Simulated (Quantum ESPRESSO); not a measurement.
# Band gap under strain: F-SiSi-F chair monolayer

Runs of an F-SiSi-F chair monolayer, by PBE in Quantum ESPRESSO; each point is a run of its own.

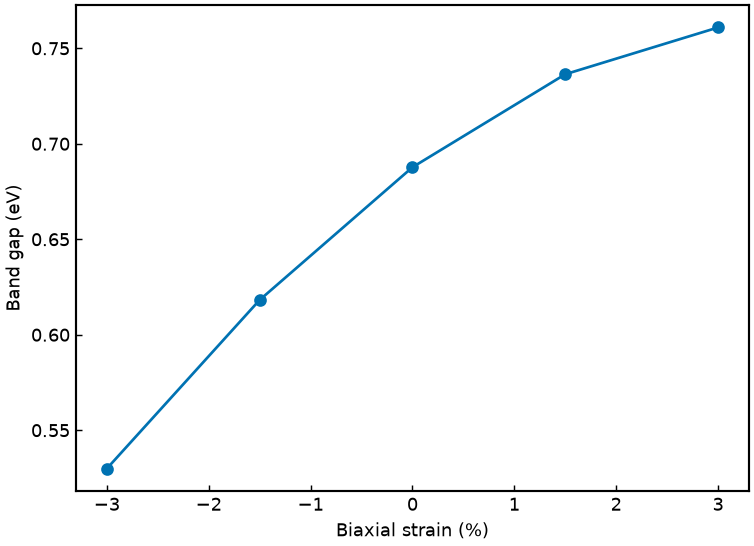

The gap is 0.69 eV in the starting cell, from which the strain counts, 0.53 eV at −3 % and 0.76 eV at +3 %. The gaps are taken between the mesh's k-points, so a finer mesh can make them a little smaller.

| Biaxial strain (%) | Band gap (eV) |
| --- | --- |
| −3 | 0.530 |
| −1.5 | 0.618 |
| 0 | 0.688 |
| 1.5 | 0.736 |
| 3 | 0.761 |

Values given without a source come from calculations.

Measured cost: 5.1 min on 2 MPI ranks of Intel Xeon Platinum 8375C at 2.90GHz (Ice Lake), shared host (Quantum ESPRESSO, whole script of 5 runs, PBE, SiF, k-mesh 12×12×1, cutoff 40 Ry).

[This study's Quantum ESPRESSO runs used version 7.5.]
